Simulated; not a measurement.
# Na₂Ca₃Mg₇TiAl₈FeSi₃₂O₉₀ glass before and after relaxation

A Na₂Ca₃Mg₇TiAl₈FeSi₃₂O₉₀ glass at 2.71 g/cm³. The cell comes from a melt at 3000 K, run with Guillot and Sator's pair potential (2007) with the boron terms of Wang and co-workers (2018) and cooled to 300 K at 50 K/ps. After that the atoms were relaxed with revPBE in the fixed cell. At this density revPBE finds a pressure of 4.1 GPa: the cell would rather grow. The plots compare the cell that the potential left with the relaxed one, as smoothed shares.

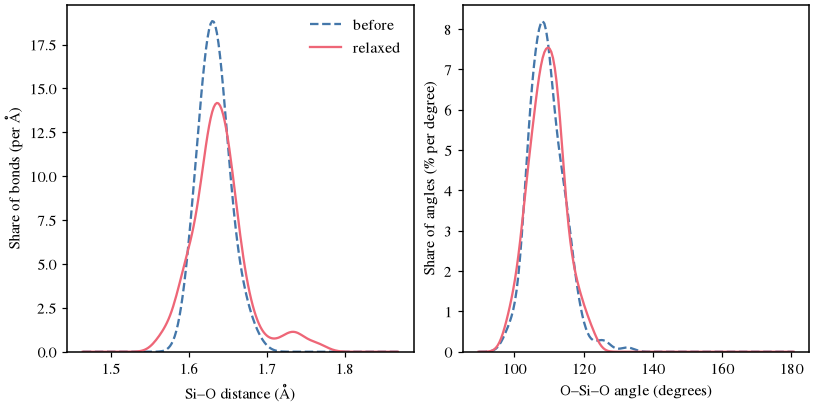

The mean Si–O bond goes from 1.633 to 1.639 Å, and its spread from 0.018 to 0.035 Å. The O–Si–O angles average 109.4° before and 109.4° after, with standard deviations of 5.1° and 5.0°. The relaxation frees 45 meV per atom. No Si atom changes its number of O neighbours.

Unless a measurement is named, the values are calculated.

Measured cost of the runs behind these results (revPBE, spin-polarised, Na2Ca3Mg7TiAl8FeSi32O90, 144 atoms, k-mesh 1×1×1, cutoff 420 eV), all on 4 threads of Arm Neoverse V1, shared host:

| run | wall time |
| --- | --- |
| SCF | 2.6 min |
| relaxation of atoms | 15 min |
